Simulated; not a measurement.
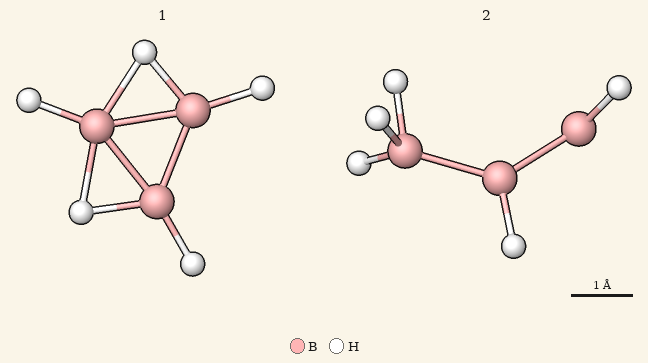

Two geometries of B₃H₅, drawn at one scale. One is the start of a relaxation, the other its converged end. The picture is a ball-and-stick view, seen face on.

The calculation used RKS PBE-D4/def2-SVP. (force threshold 0.03 eV/Å; at most 250 steps)

**Which of the two is the end point?**

Structure 1 is the relaxed one. After 22 geometry steps the energy has fallen by 545.1 kJ/mol. Largest force component: 2.9 eV/Å at the start, 0.0056 eV/Å at the end. The atom that moves furthest after the best rigid fit is an H atom (1.37 Å). By element the largest moves are H 1.37 Å, B 1.23 Å. Some distances before and after: B–H 3.181 → 1.260 Å, B–B 2.947 → 1.604 Å, B–H 2.472 → 1.260 Å, B–H 1.150 → 1.452 Å. New bonds form, among them: B–B (2.95 → 1.60 Å), B–H (3.18 → 1.26 Å). Bond angles that change, for instance: B–B–H 121.5° → 48.4°, B–B–B 130.2° → 59.7°, H–B–H 96.0° → 157.5°. Among other motions, torsion angles change about B–B by about 90°. Cost: 29 s on 2 threads of Intel Xeon Platinum 8259CL @ 2.50GHz, with other jobs on the host.
